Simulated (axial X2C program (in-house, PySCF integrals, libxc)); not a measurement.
## Run report: SnO, relativistic diatomic calculation

- system: SnO. The reference is closed-shell SnO; the roots are vertical excitation energies. The distance is the PBE0 minimum at charge 0.
- method: EOM-EE-CCSD, two-component X2C with atomic mean-field Coulomb and Gaunt terms, Sn dyall-acv3z, O dyall-av3z (cores contracted) (axial X2C program (in-house, PySCF integrals, libxc))

## Key numbers

- outcome: converged
- HF energy of the reference SnO: −6246.16251 hartree
- MP2 energy of the reference SnO: −6246.52288 hartree
- CCSD energy of the reference SnO (with the MP2 share of the virtual spinors left out of the coupled-cluster step): −6246.51164 hartree
- CCSD(T) energy of the reference SnO: −6246.53087 hartree
- T1 diagnostic (spinor form; for a closed shell √2 times the usual value): 0.058
- hardware: 1 thread of Arm Neoverse N1, 98 GiB of memory available, shared host
- wall time: 49 s
- peak memory: 0.65 GiB

## The input
```
{"zs": [50, 8], "q": 0, "bas": ["dyall-acv3z", "dyall-av3z"], "r0": 1.87, "eom": "ee", "thr": -1.0, "nmax": 88}
```

The line is the task of a batch: nuclear charges, charge, bases, a first guess of the distance and further settings. This report covers the levels named above. The log is that of the reference distance 1.821 Å.

Launched within a batch (the task file carries these settings):
```bash
python <driver script> task.json out
```

## The program's output
```
two-component X2C + atomic mean field  HF
basis functions 199  fitting functions 1011  grid points 5077
iter        total energy     max residual
   1      -6239.235981914     5.70e+00
   2      -6246.066700364     6.94e-02
   3      -6246.048776365     8.10e-02
   4      -6246.157698497     1.55e-02
   5      -6246.162333571     2.24e-03
   6      -6246.162478807     6.17e-04
   7      -6246.162500580     4.02e-04
   8      -6246.162506986     1.85e-04
   9      -6246.162508650     3.45e-05
  10      -6246.162508752     1.24e-05
  11      -6246.162508762     8.16e-06
  12      -6246.162508765     4.79e-06
  13      -6246.162508767     1.13e-06
converged
one-electron -8819.22649857  Coulomb 2632.49655148  exact exchange -172.14783177  xc functional 0.00000000  nuclear repulsion 116.23881624  atomic mean-field constant -3.52354615
correlated 10  virtual 290  natural virtual 88  E(MP2) -0.360366453  MP2 remainder -0.043949133
iter   CCSD correlation   residual
   1     -0.279121092   2.86e-01
   2     -0.298645424   2.17e-01
   3     -0.304147698   4.49e-02
   4     -0.304934437   2.17e-02
   5     -0.305072741   8.87e-03
   6     -0.305208064   4.58e-03
   7     -0.305182829   1.61e-03
   8     -0.305164821   7.36e-04
   9     -0.305190729   4.11e-04
  10     -0.305183346   2.29e-04
  11     -0.305183962   1.27e-04
  12     -0.305185808   6.38e-05
  13     -0.305184124   3.08e-05
  14     -0.305184092   1.56e-05
  15     -0.305184071   7.34e-06
  16     -0.305183899   3.12e-06
  17     -0.305183866   1.36e-06
  18     -0.305183880   6.99e-07
(T) -0.019228268016357478  T1 0.0582  D1 0.0897  max T2 0.043
EOM-EE-CCSD roots
2*Omega      energy/Eh   energy/eV  one-particle weight
    0       0.11217024      3.0523      0.928
    0       0.11460153      3.1185      0.940
    0       0.11511540      3.1324      0.939
    0       0.13880367      3.7770      0.893
    0       0.14298841      3.8909      0.897
    2       0.11238178      3.0581      0.925
    2       0.11821618      3.2168      0.938
    2       0.12467407      3.3926      0.916
    2       0.13971548      3.8019      0.894
    4       0.12321463      3.3528      0.939
    4       0.12766928      3.4741      0.909
    4       0.14403996      3.9195      0.884
    6       0.13426467      3.6535      0.909
```

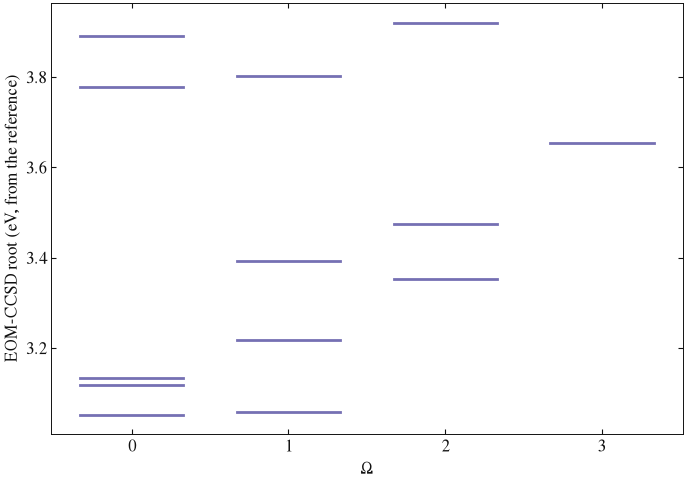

*EOM-CCSD roots by Ω at 1.82 Å.*

The lowest has Ω = 0 and lies at 3.052 eV, with one-particle weight 0.93.
